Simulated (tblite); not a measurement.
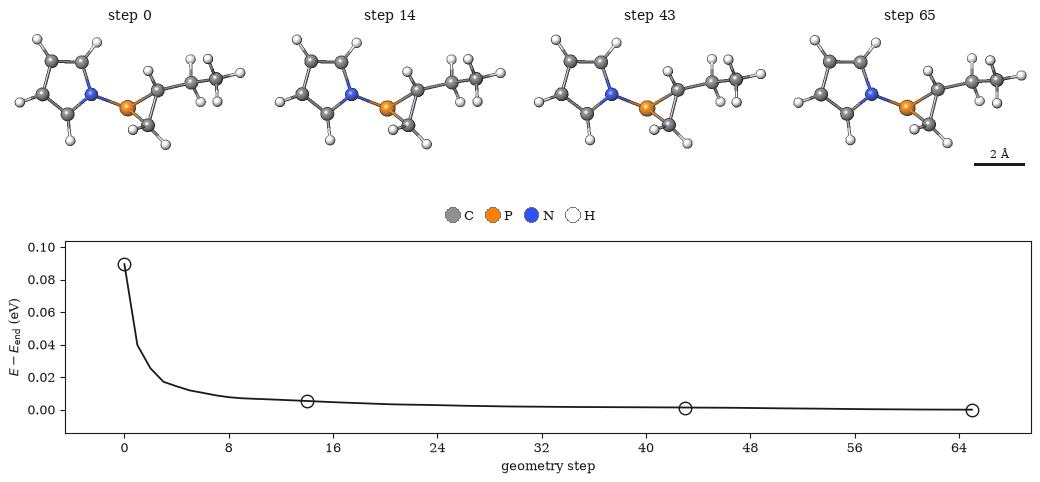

Frames of a relaxation of C8H12NP, marked on the history of the run. The picture is a ball-and-stick view, seen face on.

Level of theory: GFN2-xTB geometry optimisation, gas phase in tblite 0.8.0. 

**Describe the path.**

Over 65 geometry steps the energy falls by 0.090 eV. The largest move after the best rigid fit is that of an H atom, 0.14 Å. By element the largest moves are H 0.14 Å, C 0.09 Å, N 0.07 Å, P 0.02 Å. Some distances before and after: C–P 1.826 → 1.851 Å, C–H 1.110 → 1.088 Å, C–C 1.490 → 1.510 Å, C–C 1.377 → 1.363 Å. Bond angles that change, for instance: C–C–H 112.3° → 109.3°, C–C–H 118.4° → 115.8°, C–N–C 110.5° → 108.0°. From step 0 to 14: an H atom moves most (0.05 Å), energy −0.084 eV. From step 14 to 43: an H atom moves most (0.06 Å), energy −0.004 eV. From step 43 to 65: an H atom moves most (0.08 Å), energy −0.001 eV.

```
step  E − E(0), eV
   0        0.0000
   1       -0.0498
   2       -0.0641
   3       -0.0724
   4       -0.0751
   5       -0.0776
   6       -0.0791
   7       -0.0807
   8       -0.0818
   9       -0.0825
  10       -0.0828
  13       -0.0838
  16       -0.0849
  19       -0.0858
  22       -0.0864
  24       -0.0867
  27       -0.0872
  30       -0.0876
  33       -0.0878
  36       -0.0879
  39       -0.0880
  42       -0.0881
  45       -0.0883
  48       -0.0885
  51       -0.0887
  53       -0.0889
  56       -0.0891
  59       -0.0893
  62       -0.0894
  65       -0.0895
```
